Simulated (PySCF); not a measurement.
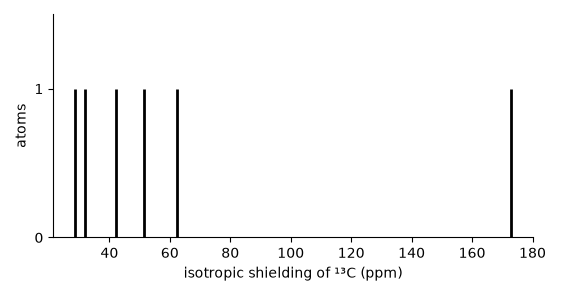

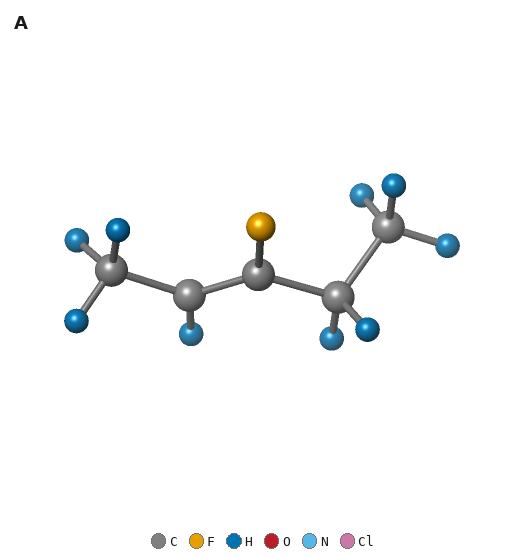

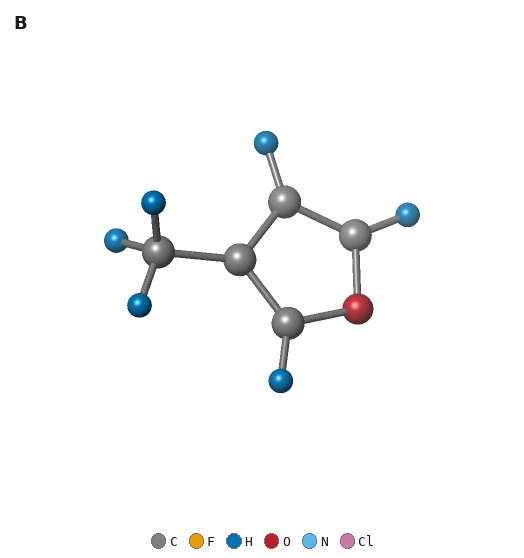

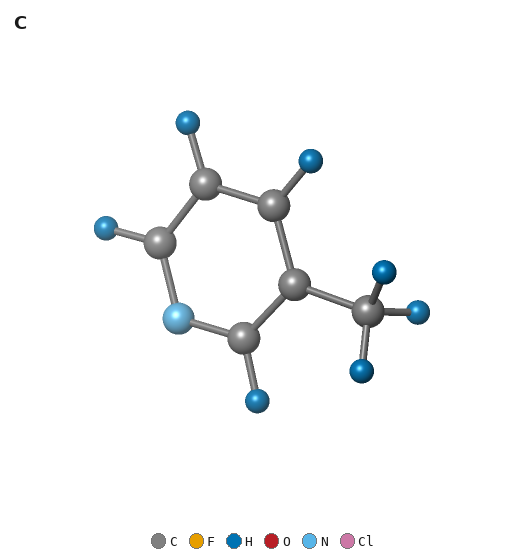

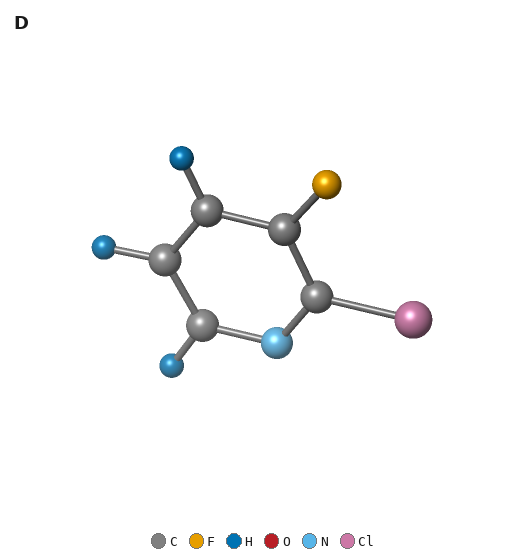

The sticks are computed shieldings of one of the molecules, for one fixed geometry (PBE0-D3(BJ)/def2-SVP) with near-equal lines merged to their mean. Low shielding means a high chemical shift. Method: GIAO HF/pcSseg-2 NMR shielding, non-relativistic, gas phase (PySCF 2.14.0).

**Match the spectrum to a structure.**

C, `Cc1cccnc1`. Its 6 C atoms give lines at 28.6, 32.1, 42.0, 51.6, 62.3, 172.9 ppm.

Cost: 4 timed runs behind this (HF/pcSseg-2 NMR shielding; inputs of 11 to 15 atoms) needed 19 to 38 s of wall time each, on one thread of Arm Neoverse V1. The hosts were shared with other jobs.
